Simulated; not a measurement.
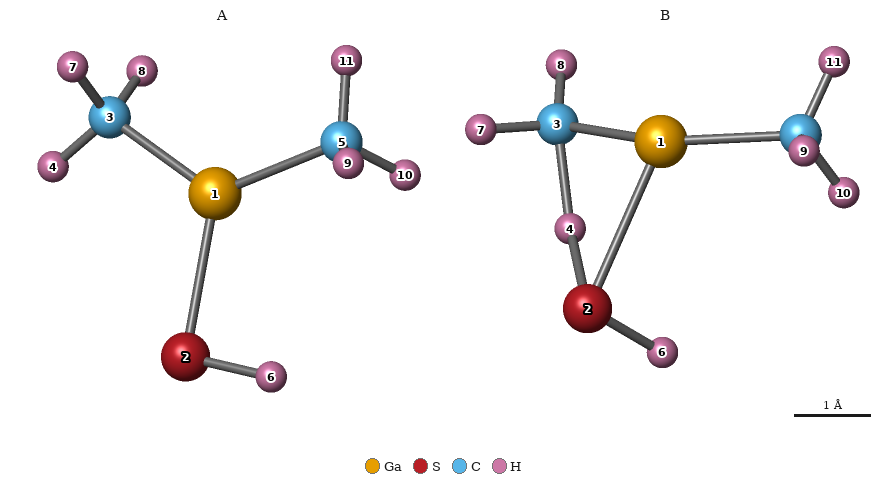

Two geometries of C2H7GaS (started from a transition state, displaced along its imaginary mode), drawn at one scale. One is the start of a relaxation, the other its converged end. Style: ball-and-stick. Shown at a tilt.

Level of theory: RKS PBE0-D4/def2-TZVP. Settings: force threshold 0.005 eV/Å; at most 200 steps.

### Which geometry has the lower energy?

Structure A is the relaxed one. The atom that moves furthest after the best rigid fit is H4 (1.41 Å). By element the largest moves are H 1.41 Å, S 0.87 Å, Ga 0.75 Å, C 0.27 Å. Some distances before and after: S2–H4 1.633 → 3.462 Å, C3–H4 1.414 → 1.090 Å, Ga1–S2 2.436 → 2.219 Å, Ga1–C3 1.878 → 1.962 Å. Bonds break, among them: S2–H4 (1.63 → 3.46 Å). Bond angles that change, for instance: S2–Ga1–C3 81.9° → 115.2°, C3–Ga1–C5 153.7° → 127.6°, Ga1–C3–H8 121.1° → 110.6°. Among other motions, groups turn about Ga1–S2 by about 65°. The energy falls by 66.6 kcal/mol in 29 accepted moves (33 points after the start). Largest force component: 2.3 eV/Å at the start, 0.0033 eV/Å at the end. The line search rejected the trial steps at points 18, 20, 27, 32 of the run, counted from 0. The forces were under the threshold at step 17 (counted from 0), but the run went on from there.

Cost: the PBE0-D4/def2-TZVP run behind this (11 atoms in its input) needed 63 s (wall time) on 8 threads of Arm Neoverse V1. Command: `dft run in.yaml --threads 8 --pin off --events-out ev --progress --plain --max-ram 19148MiB`. The host was shared, so the time is rough. The program was a development build.
